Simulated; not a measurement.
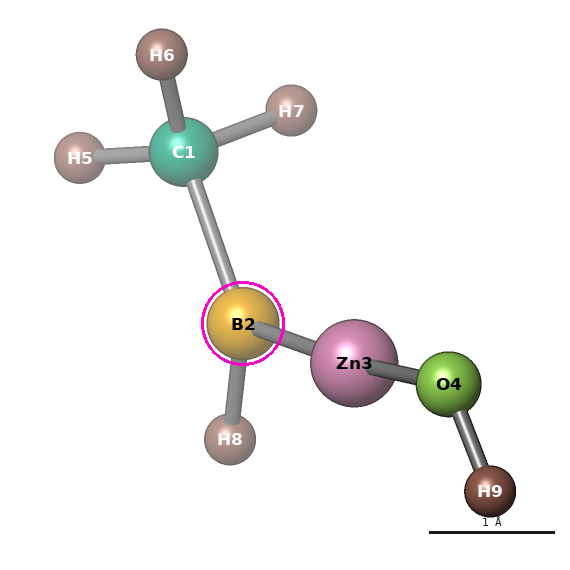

Orthographic view. Distant atoms are faded towards the background colour. The geometry was computed by an optimisation with PBE0-D4/def2-TZVP.

Q: Name the neighbours of the circled atom.

A: The circled atom is B2; it is bonded to C1, Zn3, H8.

Q: Which two atoms are farthest apart in space?

A: H5 and H9, 6.49 Å.

Q: Of C1 and H6, which is nearer the viewer?

A: H6; the bond to C1 points away from the viewer, so it looks shorter than its 1.09 Å.

Q: What is the shortest path along bonds from the circled atom to H9?

A: B2–Zn3–O4–H9, 3 bonds; through space the two are 4.39 Å apart.

Run time: the PBE0-D4/def2-TZVP relaxation behind this (9 atoms in its input) took 25 s on 4 threads of Intel Xeon Platinum 8488C. The host was shared, and the program was a development build.
